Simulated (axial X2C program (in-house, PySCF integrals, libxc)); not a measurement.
# Relativistic diatomic calculation, with input and output: McF⁺

- system: McF⁺. The reference is closed-shell McF²⁺; the roots are the vertical energy changes on adding an electron to it, which gives states of McF⁺. The distance is the PBE0 minimum at charge 1.
- method: EOM-EA-CCSD, two-component X2C with atomic mean-field Coulomb and Gaunt terms, Mc dyall-acv3z, F dyall-av3z (cores contracted) (axial X2C program (in-house, PySCF integrals, libxc))

## Key numbers

| quantity | value |
| --- | --- |
| outcome | converged |
| HF energy of the reference McF²⁺ | −50951.32607 hartree |
| MP2 energy of the reference McF²⁺ | −50951.66524 hartree |
| CCSD energy of the reference McF²⁺ (with the MP2 share of the virtual spinors left out of the coupled-cluster step) | −50951.67465 hartree |
| CCSD(T) energy of the reference McF²⁺ | −50951.68826 hartree |
| T1 diagnostic (spinor form; for a closed shell √2 times the usual value) | 0.040 |
| hardware | 1 thread of Arm Neoverse N1, 16 GiB of memory available, shared host |
| wall time | 19 s |
| peak memory | 0.78 GiB |

## Input file
```
{"zs": [115, 9], "q": 1, "bas": ["dyall-acv3z", "dyall-av3z"], "r0": 2.26, "eom": "ea", "thr": -1.0, "nmax": 92, "grid": [1, 0.96, 1.045, 0.92, 1.09, 1.15]}
```

The line is the task of a batch: nuclear charges, charge, bases, a first guess of the distance and further settings. This report covers the levels named above. The log is that of the reference distance 2.262 Å.

The run was one of a batch that the task file lists, launched with:
```bash
python <driver script> task.json out
```

## Output
```
two-component X2C + atomic mean field  HF
basis functions 252  fitting functions 1247  grid points 5079
iter        total energy     max residual
   1     -50951.265124281     3.71e+00
   2     -50951.323655153     3.07e-02
   3     -50951.325272633     2.52e-03
   4     -50951.325721688     2.00e-03
   5     -50951.325878972     1.30e-03
   6     -50951.326035005     5.93e-04
   7     -50951.326058097     3.25e-04
   8     -50951.326062287     2.24e-04
   9     -50951.326063832     1.61e-04
  10     -50951.326066322     9.61e-05
  11     -50951.326067943     3.60e-05
  12     -50951.326068265     7.12e-06
  13     -50951.326068277     1.11e-06
  14     -50951.326068277     1.51e-07
converged
one-electron -68596.91028593  Coulomb 18228.72285774  exact exchange -756.48366864  xc functional 0.00000000  nuclear repulsion 242.13015619  atomic mean-field constant -68.78512763
correlated 10  virtual 280  natural virtual 92  E(MP2) -0.339176628  MP2 remainder -0.042911162
iter   CCSD correlation   residual
   1     -0.284305177   1.66e-01
   2     -0.298357024   1.01e-01
   3     -0.305606446   4.51e-02
   4     -0.305490477   1.09e-02
   5     -0.305673495   4.45e-03
   6     -0.305688849   1.33e-03
   7     -0.305670190   7.19e-04
   8     -0.305675175   4.56e-04
   9     -0.305676835   3.90e-04
  10     -0.305679894   3.21e-04
  11     -0.305677161   1.79e-04
  12     -0.305675114   5.94e-05
  13     -0.305674482   2.65e-05
  14     -0.305674360   1.23e-05
  15     -0.305674271   5.22e-06
  16     -0.305674305   2.31e-06
  17     -0.305674289   1.02e-06
(T) -0.01360564133736392  T1 0.0405  D1 0.0619  max T2 0.298
EOM-EA-CCSD roots
2*Omega      energy/Eh   energy/eV  one-particle weight
    1      -0.63143774    -17.1823      0.941
    1      -0.48833525    -13.2883      0.003
    1      -0.43926667    -11.9531      0.449
    1      -0.39699402    -10.8028      0.647
    1      -0.32960309     -8.9690      0.002
    3      -0.48886251    -13.3026      0.005
    3      -0.45513011    -12.3847      0.973
    3      -0.32591748     -8.8687      0.002
    3      -0.28888717     -7.8610      0.002
    5      -0.31630529     -8.6071      0.002
    5      -0.21113559     -5.7453      0.333
    7      -0.19298958     -5.2515      0.000
```

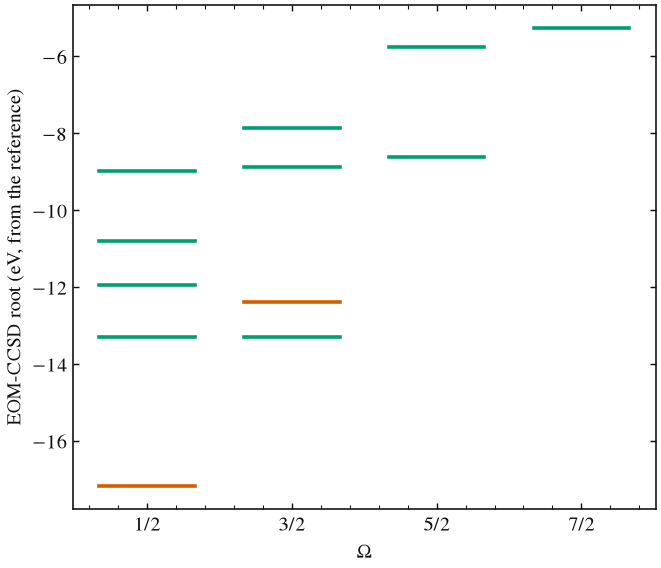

**Figure 1.** EOM-CCSD roots by Ω at 2.26 Å; roots whose one-particle weight is under 0.8 have the second colour. The lowest has Ω = 1/2 and lies at −17.182 eV, with one-particle weight 0.94. 10 of the 12 roots are less well described at this level.
